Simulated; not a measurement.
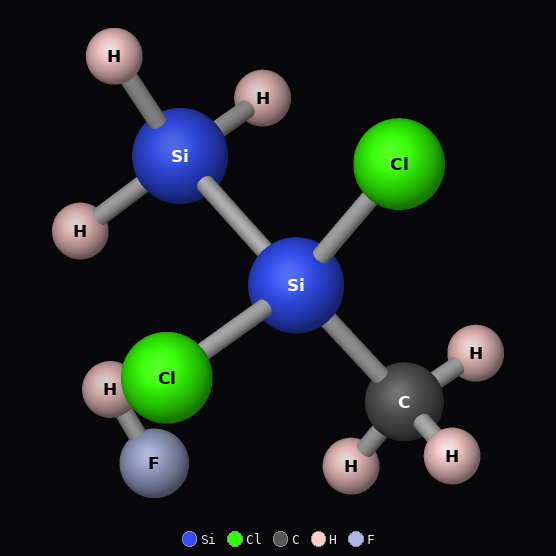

The geometry was computed by an optimisation with PBE0-D4/def2-TZVP.

Question: What is the molecular formula?

Answer: CH₇Cl₂FSi₂, 13 atoms: 1 carbon, 7 hydrogen, 2 chlorine, 1 fluorine and 2 silicon. Judged by distances it falls into 2 fragments: CH6Cl2Si2, HF.

Question: How many bonds of each kind are drawn?

Answer: 3 C–H, 3 Si–H, 2 Cl–Si, 1 Si–Si, 1 C–Si, 1 F–H. Sticks follow a distance rule.

Question: Give the symmetry (Schoenflies symbol).

Answer: C1.

Run time: the PBE0-D4/def2-TZVP run behind this needed 49 s of wall time on one NVIDIA H100 GPU, with 4 threads of AMD EPYC 7R13. Shared host and GPU; development build.
